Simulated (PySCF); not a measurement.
**C8H9N (SMILES C=C(C)c1ccncc1): density, localisation and related maps**

```xyz
18

C    -1.3216   -1.8340    0.6699
C    -0.9859   -0.8340   -0.1595
C    -1.7387   -0.5957   -1.4365
C     0.1585    0.0608    0.1384
C     0.8526    0.7279   -0.8798
C     1.9312    1.5481   -0.5524
N     2.3507    1.7575    0.6913
C     1.6860    1.1389    1.6658
C     0.5992    0.2982    1.4489
H    -2.1698   -2.4867    0.4486
H    -0.7546   -2.0486    1.5782
H    -2.0507    0.4568   -1.5275
H    -1.1149   -0.8223   -2.3166
H    -2.6322   -1.2316   -1.4919
H     0.5714    0.6065   -1.9269
H     2.4826    2.0634   -1.3478
H     2.0312    1.3288    2.6889
H     0.0839   -0.1510    2.2997
```

Geometry: PBE0-D3(BJ)/def2-SVP.

Method: PySCF, wB97X-D/def2-SVPD, SCF density, gas phase.

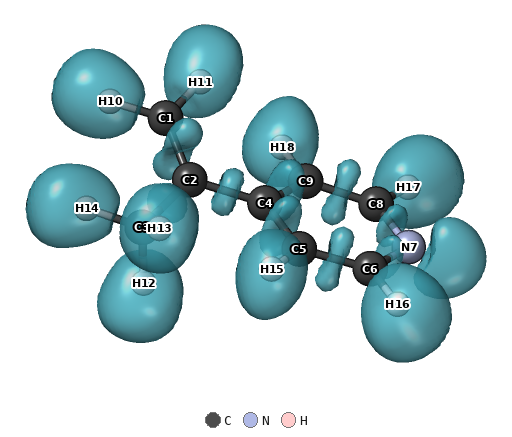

Figure 1. Isosurface of the ELF at 0.85 (cyan), seen at an oblique angle. Core shells and regions of very low density are left out.

Describe the localisation domains.

Answer. At this value the surface marks out seven regions between bonded C–C atoms (shared pairs), two regions between bonded C–N atoms (shared pairs), nine regions around hydrogen nuclei and one lobe on N, pointing away from the bonds (lone pairs).


C–N (1.33 Å): the ELF peaks at about 0.90 between the atoms: localised, covalent bonding. C–C (1.34 Å): the ELF peaks at about 0.95 between the atoms; a multiple bond.

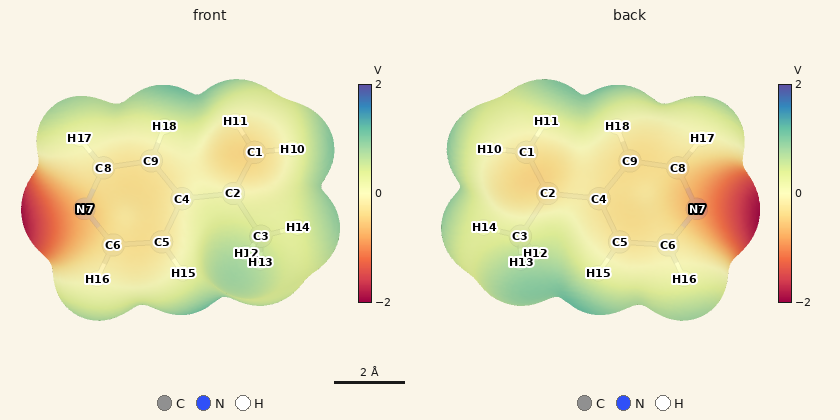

Figure 2. The electrostatic potential painted on the density surface at 0.002 e/bohr³, seen from the front and from behind; red is negative and blue positive.

Which sites attract a positive test charge, and which a negative one?

Answer. A positive charge is drawn to the negative regions and a negative charge to the positive ones. The most negative region (about −1.9 V, or −44 kcal/mol for a unit charge) lies over N7, the most positive (about +1.1 V, or +25 kcal/mol for a unit charge) over H15 and H18. N7 is a likely acceptor of a hydrogen bond.

What dipole moment does the calculation give?

Answer. Its dipole moment is 2.69 D.

Run time: the TDDFT wB97X-D/def2-SVPD run behind this (18 atoms in its input) took 75 s of wall time on one thread of Arm Neoverse V1, with a peak memory of 1.2 GiB. The host was shared with other jobs.
